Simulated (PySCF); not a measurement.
**Core-level calculation, with input and output: C$_{3}$H$_{6}$OSi**

- system: C$_{3}$H$_{6}$OSi
- method: delta-SCF UKS SCAN, pcX-2 on the ionised atom, pcseg-1 elsewhere, non-relativistic (PySCF 2.14.0)

It belongs to a series of runs on one base structure; here: no relativity. Figures and captions count atoms from 1; the log counts them from 0 in places.

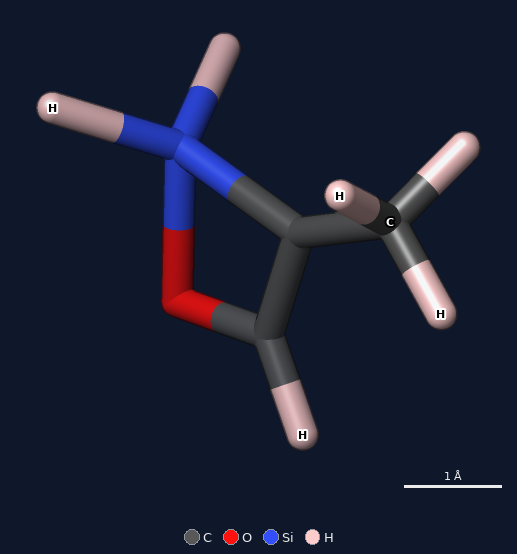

**Figure 1.** The structure (stick view, seen at a tilt). Bond lengths as drawn: C–C 1.35 to 1.48 Å, C–H 1.10 Å, C–O 1.38 Å, C–Si 1.85 Å, H–Si 1.49 Å and O–Si 1.74 Å.

Input:
```
{"job": {"kind": "xps", "x2c": false}, "charge": 0, "multiplicity": 1}
C      1.397440    -0.211132    -0.406073
C     -0.070163    -0.390865    -0.273734
C     -0.855316    -1.476846    -0.459343
O     -2.182217    -1.197771    -0.218294
Si    -1.678284     0.426103     0.140196
H      1.648736     0.575980    -1.135656
H      1.860383     0.083106     0.550313
H      1.885803    -1.140741    -0.739227
H     -0.611435    -2.505064    -0.759884
H     -2.280452     1.417135    -0.795642
H     -1.992563     0.812914     1.544420
```

The first line tells a small driver script what to run in PySCF; the rest is the geometry in Å.

Hardware: 1 CPU thread, shared host.

Run as:
```bash
OMP_NUM_THREADS=1 python <driver script> task.json out
```

What the program printed:
```
ground state, core basis on atom 0 (C), 135 functions
  cycle   1  E = -482.39392893  |g| = 6.73e-01
  cycle   2  E = -482.19796381  |g| = 1.18e+00
  cycle   3  E = -482.48509642  |g| = 2.00e-01
  cycle   4  E = -482.49192803  |g| = 9.66e-02
  cycle   5  E = -482.49416718  |g| = 3.30e-02
  cycle   6  E = -482.49444415  |g| = 8.14e-03
  cycle   7  E = -482.49446420  |g| = 1.52e-03
  cycle   8  E = -482.49446474  |g| = 7.61e-04
  cycle   9  E = -482.49446480  |g| = 7.22e-05
  E(ground) = -482.53602322 Eh
hole in C 1s of atom 0
  cycle   1  E = -471.24834137  |g| = 1.50e+00
[... 83 cycles left out ...]
  cycle   2  E = -477.68394832  |g| = 1.35e+00
  cycle   3  E = -478.41927958  |g| = 4.76e-01
  cycle   4  E = -478.55198060  |g| = 1.48e-01
  cycle   5  E = -478.55464877  |g| = 1.35e-01
  cycle   6  E = -478.56289110  |g| = 4.48e-02
  cycle   7  E = -478.56388922  |g| = 9.45e-03
  cycle   8  E = -478.56392572  |g| = 4.92e-03
  cycle   9  E = -478.56393678  |g| = 1.64e-03
  cycle  10  E = -478.56393860  |g| = 7.61e-04
  cycle  11  E = -478.56393840  |g| = 3.15e-04
  E(ion) = -478.57569723 Eh   <S^2> = 0.7519   hole on atom = 1.003   binding energy = 107.907 eV
  2p3/2 = 107.646 eV   2p1/2 = 108.265 eV
```

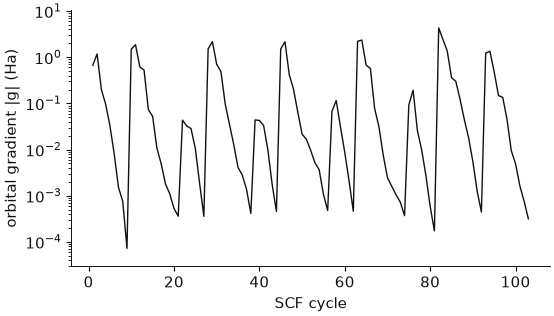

**Figure 2.** Convergence of the self-consistent field: orbital gradient |g| against the SCF cycle. All cycles printed in the log are drawn one after another.

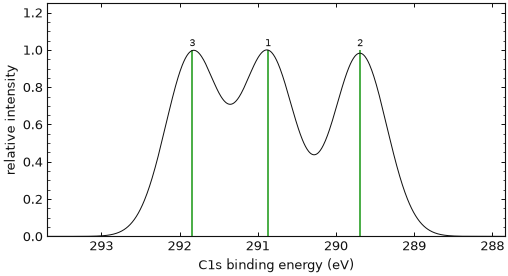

**Figure 3.** C1s binding energies by ΔSCF of the atoms computed, labelled by atom number, with a Gaussian envelope of 0.8 eV full width. They run from 289.69 eV (atom 2) to 291.84 eV (atom 3).

Key numbers:

- outcome: converged
- wall time: 33 s
- peak memory: 0.53 GiB

Hardware: one thread of Arm Neoverse V1. The machine was shared with other jobs.
